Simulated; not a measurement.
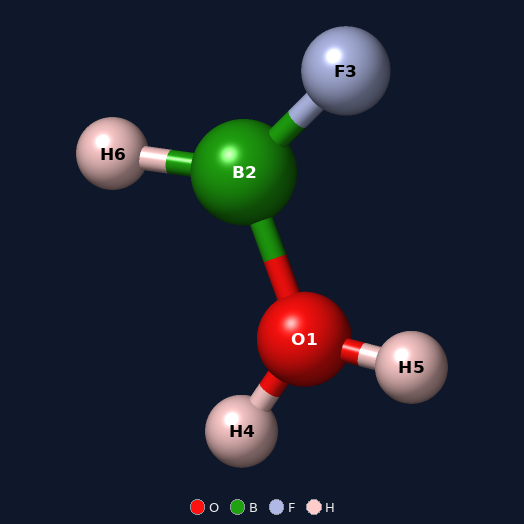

Charge +1, singlet. Computed geometry: PBE0-D4/def2-TZVP optimisation. No frequency run is at hand to confirm it as a minimum.

Which atoms are bonded, and how long are the bonds?

```
 bond  length (Å)
O1–B2       1.463
O1–H4       0.974
O1–H5       0.977
B2–F3       1.277
B2–H6       1.180
```

Timing: the PBE0-D4/def2-TZVP run behind this (6 atoms in its input) needed 11 s of wall time on 2 threads of Arm Neoverse V1. The host was shared, and the program was a development build.
